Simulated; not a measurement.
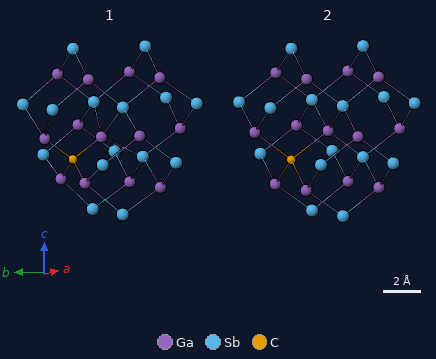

Two geometries of a defect cell of composition Ga32Sb31C (cell charge +1), drawn at one scale. One is the start of a relaxation, the other its converged end. The picture is a ball-and-stick view of the atoms within 5.8 Å of the atom that moves most (axes of the cell of the calculation (origin shifted)), seen from a free direction.

These are results of an electronic-structure code, DFT, PBEsol, PAW, plane waves, not measurements. Set-up: plane-wave cutoff 420 eV; k-point mesh 1 × 1 × 1; mesh shifted by (0.25, 0.25, 0.25); collinear spin; atoms relaxed in a fixed cell; force threshold 0.03 eV/Å; at most 80 steps.

### Which one is relaxed?

Structure 1 is the relaxed one. The largest move is that of a Ga atom, 0.61 Å along [−1 1 −1]. By element the largest moves are Ga 0.61 Å, Sb 0.18 Å, C 0.03 Å. The cell doesn't change. Some distances before and after: C–Ga 2.688 → 2.067 Å, C–Ga 2.640 → 2.067 Å, Ga–Sb 2.608 → 2.748 Å, Ga–Sb 2.635 → 2.762 Å. Bond angles that change, for instance: Sb–Ga–Sb 111.7° → 98.0°, Ga–Sb–Ga 109.1° → 122.1°, Ga–Sb–Ga 108.5° → 121.0°. Over 8 geometry steps the energy falls by 3.719 eV per cell of the calculation. The largest force component goes from 1.4 to 0.0033 eV/Å.

Limits of the set-up: the cell is charged, on a uniform background, and energies carry no finite-size correction.

Cost: the PBEsol relaxation behind this (64 atoms in its input) needed 15 s on one NVIDIA GB200 GPU, with 8 threads of Arm Neoverse V2. Command: `dft run in.yaml --threads 8 --pin off --max-ram 118750MiB --runs-dir r --events-out ev --progress --plain --backend cuda --devices 0, --max-vram 170GiB`. The host was shared with other jobs. The program was a development build.
